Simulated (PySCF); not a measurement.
**BSi2AsNH9: NMR shielding calculation**

System: BSi2AsNH9.
Method: GIAO PBE0/pcSseg-1 NMR shielding, non-relativistic, gas phase (PySCF 2.14.0).

The geometry comes from this level: GFN2-xTB, MD frame at 250 fs, 400 K. It belongs to a series of runs on one base structure; here: MD frame at 250 fs, 400 K. Figures and captions count atoms from 1; the log counts them from 0 in places.

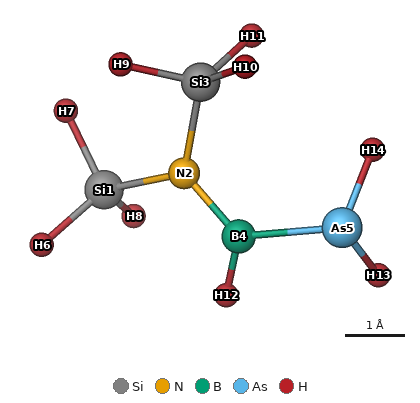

Fig. 1: The input geometry (ball-and-stick view, seen at a tilt; atoms are numbered from 1 in the order of the input). Bond lengths as drawn: As–B 1.96 Å, As–H 1.56 Å, B–H 1.17 Å, B–N 1.43 Å, H–Si 1.44 to 1.53 Å and N–Si 1.76 to 1.78 Å.

**Input file**
```
{"job": {"kind": "nmr", "xc": "PBE0", "basis": "pcSseg-1", "pop": false}, "charge": 0, "multiplicity": 1}
Si    -1.330500    -1.553800    -0.650600
N     -0.251000    -0.507700     0.273600
Si    -0.675200     1.160800     0.707800
B      1.040200    -1.054000     0.560800
As     2.547200    -0.009500     1.261300
H     -1.936600    -2.705900     0.154700
H     -2.483700    -0.621700    -0.877300
H     -0.627100    -2.018300    -1.821300
H     -2.062200     0.943600     1.069800
H     -0.152000     1.982300     1.847200
H     -0.170100     2.030800    -0.390600
H      1.287500    -2.153100     0.237000
H      3.500500    -0.726600     0.261000
H      2.498900     1.248200     0.334100
```

The first line tells a small driver script what to run in PySCF; the rest is the geometry in Å.

Run as:
```bash
OMP_NUM_THREADS=1 python <driver script> task.json out
```

**What the program printed**
```
coarse grid: 52704 points
cycle   1  E = -2898.9638490258  dE = -7.151e-01  |g| = 7.562e-01  |ddm| = 3.410e+00
cycle   2  E = -2898.9304224697  dE =  3.343e-02  |g| = 7.057e-01  |ddm| = 7.728e-01
cycle   3  E = -2898.9955815993  dE = -6.516e-02  |g| = 2.422e-01  |ddm| = 6.283e-01
cycle   4  E = -2899.0084651184  dE = -1.288e-02  |g| = 4.441e-02  |ddm| = 2.018e-01
cycle   5  E = -2899.0087311235  dE = -2.660e-04  |g| = 9.075e-03  |ddm| = 3.752e-02
cycle   6  E = -2899.0087505035  dE = -1.938e-05  |g| = 2.071e-03  |ddm| = 1.318e-02
cycle   7  E = -2899.0087520280  dE = -1.524e-06  |g| = 4.419e-04  |ddm| = 3.138e-03
final grid: 107480 points
cycle   8  E = -2899.0088546797  dE = -5.986e-08  |g| = 5.002e-04  |ddm| = 2.178e-03
cycle   9  E = -2899.0088546583  dE =  2.136e-08  |g| = 5.727e-04  |ddm| = 1.159e-03
cycle  10  E = -2899.0088547463  dE = -8.798e-08  |g| = 5.548e-05  |ddm| = 6.247e-04
cycle  11  E = -2899.0088547470  dE = -6.635e-10  |g| = 1.493e-05  |ddm| = 5.897e-05
```

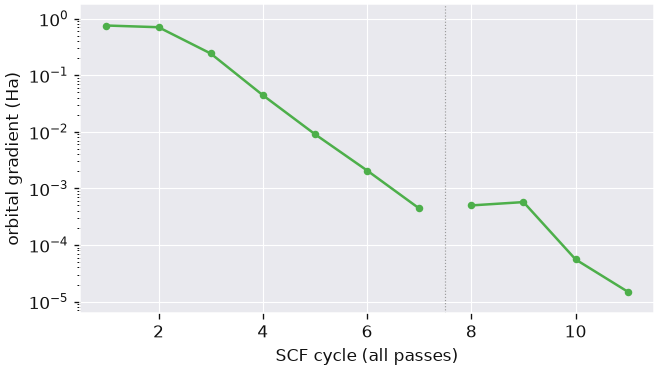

Fig. 2: Convergence of the self-consistent field: orbital gradient against the SCF cycle. The dotted line marks the change from a coarse to the final integration grid. The first 7 cycles use a coarse grid, the final grid takes over at cycle 8, and the field converges after 11 cycles in all.

```
converged SCF energy = -2899.0088547470

GIAO shielding tensors (ppm)
atom      isotropic    diamagn.    paramagn.     s11        s22        s33       span
  0 Si     396.568     878.893    -482.326    355.280    377.052    457.371    102.091
  1 N      143.379     329.422    -186.043      2.133    159.357    268.648    266.515
  2 Si     395.345     879.854    -484.509    321.316    360.633    504.087    182.771
  3 B       35.965     194.272    -158.306    -31.461     28.948    110.409    141.870
  4 As    1789.591    2878.448   -1088.857   1671.403   1773.259   1924.111    252.708
  5 H       26.005      27.549      -1.544     22.879     24.219     30.916      8.037
  6 H       26.297      29.062      -2.766     22.781     26.019     30.089      7.308
  7 H       26.968      29.371      -2.403     23.113     25.708     32.083      8.970
  8 H       26.641      30.150      -3.510     22.649     25.733     31.540      8.891
  9 H       26.079      29.194      -3.114     22.559     25.925     29.753      7.194
 10 H       26.235      30.167      -3.932     23.477     24.137     31.092      7.615
 11 H       24.570      30.861      -6.292     20.298     23.207     30.204      9.906
 12 H       28.012      28.316      -0.303     21.325     23.605     39.107     17.783
 13 H       27.910      29.483      -1.573     21.049     24.645     38.037     16.988
```

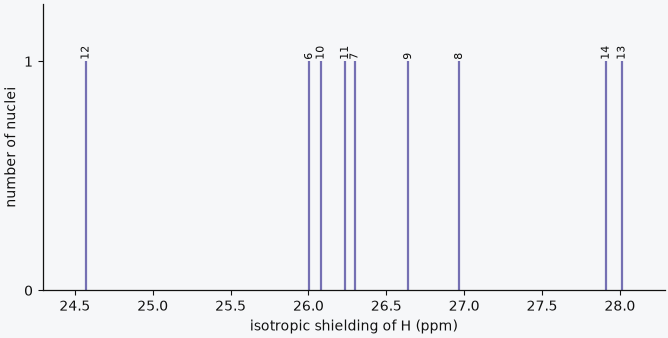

Fig. 3: Isotropic shieldings of the hydrogen nuclei in this fixed geometry, labelled by atom number; shielding grows to the right, so chemical shift grows to the left. The least shielded is H12 (24.6 ppm), the most shielded H13 (28.0 ppm).

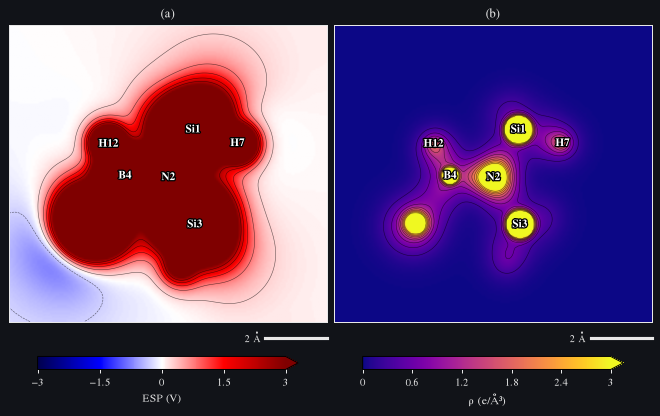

Fig. 4: (a) electrostatic potential; (b) electron density on the plane of atoms N2, Si1 and H7. The section cuts through Si, N, B and H sites. B–N (1.43 Å): ρ is about 1.8 e/Å³ halfway. Si–N (1.76 Å): ρ at the midpoint is about 1 e/Å³.

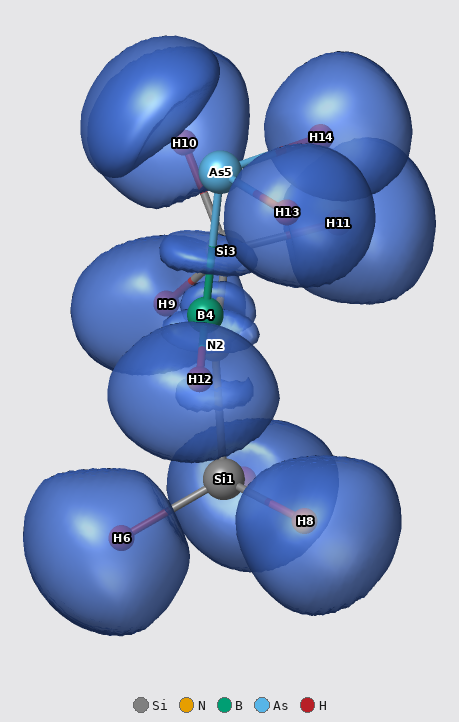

Fig. 5: Isosurface of the electron localisation function at 0.85 (blue), seen at an oblique angle. Only the valence region is drawn (cores and ρ < 0.01 e/Å³ removed). Along the contacts the grid gives the following. B–N (1.43 Å): the ELF peaks at about 0.90 between the atoms, which marks a polar covalent bond.

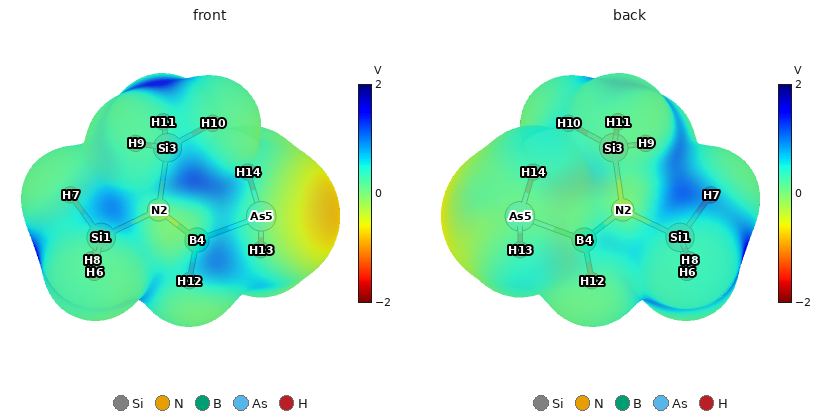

Fig. 6: The electrostatic potential painted on the density surface at 0.002 e/bohr³, seen at a tilt and from behind; red is negative and blue positive. Its dipole moment is 1.51 D.

**Results in brief**

```csv
quantity,value
outcome,converged
total energy,−2899.008855 hartree
HOMO,−7.10 eV
LUMO,−1.02 eV
dipole moment,1.51 D
"isotropic shielding, Si",395.3 to 396.6 ppm
"isotropic shielding, N",143.4 ppm
"isotropic shielding, B",36.0 ppm
"isotropic shielding, As",1789.6 ppm
"isotropic shielding, H",24.6 to 28.0 ppm
hardware,"1 CPU thread, shared host"
wall time,83 s
peak memory,0.86 GiB
```

**Notes**

Spin–orbit coupling is left out, which matters for the heavy atoms.

Hardware used: one thread of Intel Xeon at 2.5 GHz. The machine was shared with other jobs.
